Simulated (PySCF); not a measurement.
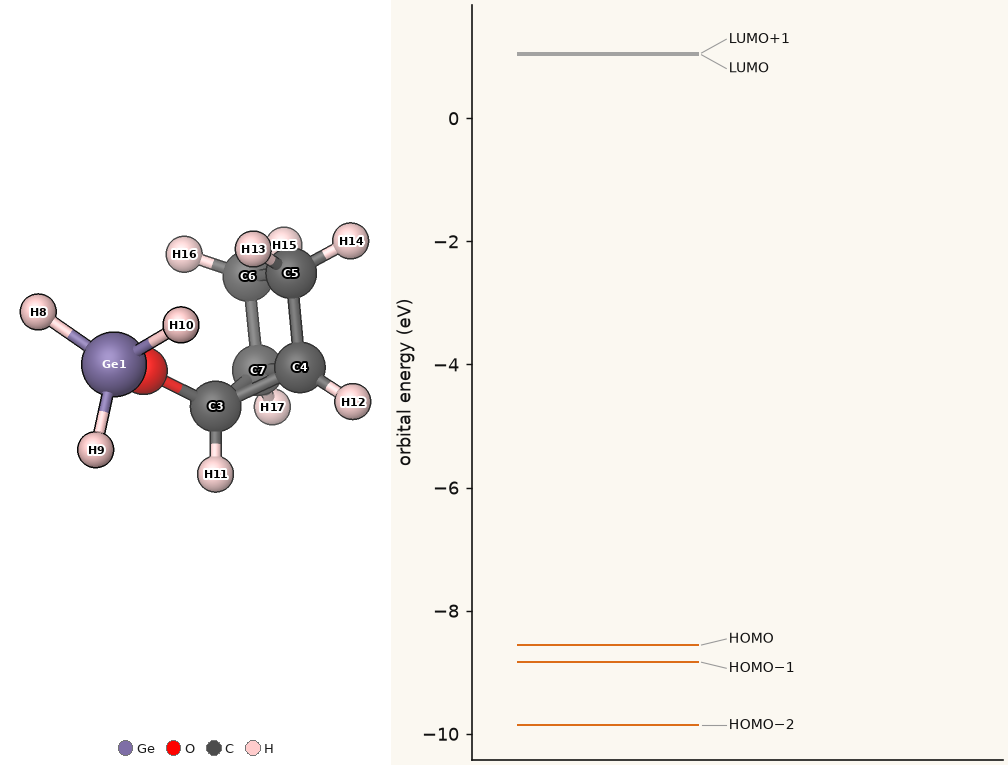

C₅H₁₀GeO, SMILES [GeH3][O][C@@H]1[C@@H]2CC[C@H]12, singlet. Kohn-Sham orbital energies near the frontier, CAM-B3LYP/def2-SVPD, PySCF 2.14.0, at a GFN2-xTB geometry (no frequency check), isolated molecule; empty levels in grey, levels within 0.03 eV side by side.

Where do the frontier orbitals lie?

HOMO at −8.56 eV, LUMO at 1.03 eV, 9.59 eV apart.

How far below the HOMO does the next level lie?

0.28 eV.

List the levels with the atoms that carry most of them (a dash for levels above zero or within 0.03 eV of another, where shares mean little).

```
orbital  energy (eV)              Löwdin shares
 LUMO+1         1.06                          –
   LUMO         1.03                          –
   HOMO        −8.56  O2 28 %, C4 22 %, C3 18 %
 HOMO−1        −8.84  C7 27 %, O2 16 %, C4 14 %
 HOMO−2        −9.86  O2 40 %, Ge1 11 %, H9 9 %
```

Caveats: the tight-binding geometry is rougher than a DFT one and adds to the error; one conformer of a flexible molecule; empty levels above zero depend strongly on the basis.

Run time: the TDDFT CAM-B3LYP/def2-SVPD run behind this (17 atoms in its input) needed 92 s on one thread of Intel Xeon Platinum 8175M, with a peak memory of 1.1 GiB. The host was shared with other jobs.
